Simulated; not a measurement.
```yaml
crystal:
  lattice:
    - [2.45505, 0.00000, 0.00000]
    - [-1.22752, 2.12613, 0.00000]
    - [0.00000, 0.00000, 7.91764]
  atoms:
    - { symbol: Mn, position: [0.00000, 0.00000, 0.00000] }
    - { symbol: Mn, position: [0.00000, 0.00000, 0.50000] }
    - { symbol: Mn, position: [0.33333, 0.66667, 0.25000] }
    - { symbol: Mn, position: [0.66667, 0.33333, 0.75000] }
```

Space group P6₃/mmc; set up as Mn, dhcp; a generated structure, not necessarily the stable one; computed without spin polarisation.

Theory: DFT, PBEsol, plane waves (420 eV) with PAW, scalar-relativistic.

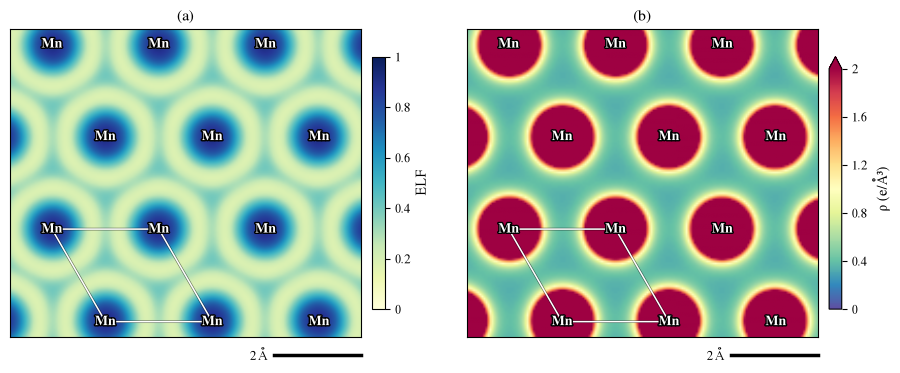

Mn. (a) electron localisation function; (b) valence charge density (pseudo) on the (001) plane of the conventional cell.

The density is the valence pseudo-density of a PAW calculation; it isn't the true density close to the nuclei.

> Describe what can be read from this map.

Atoms in the plane: Mn.
Mn–Mn (2.46 Å): ρ at the midpoint is about 0.4 e/Å³; the ELF is about 0.30 at the midpoint; no shared electron pair shows on this line.
Between the atoms the lowest density in this plane is 0.34 e/Å³.
The features right at Mn lie inside the PAW spheres, where the map follows smoothed inner orbitals and isn't to be read closely.

> Does the calculation make it a metal, or give it a gap?

It is metallic or semimetallic at this level of theory: no gap opens.

Timing: the run behind this (4 atoms in its input) took 9.3 s (wall time) on 2 threads of Arm Neoverse V1. The host was shared with other jobs. The program was a development build.
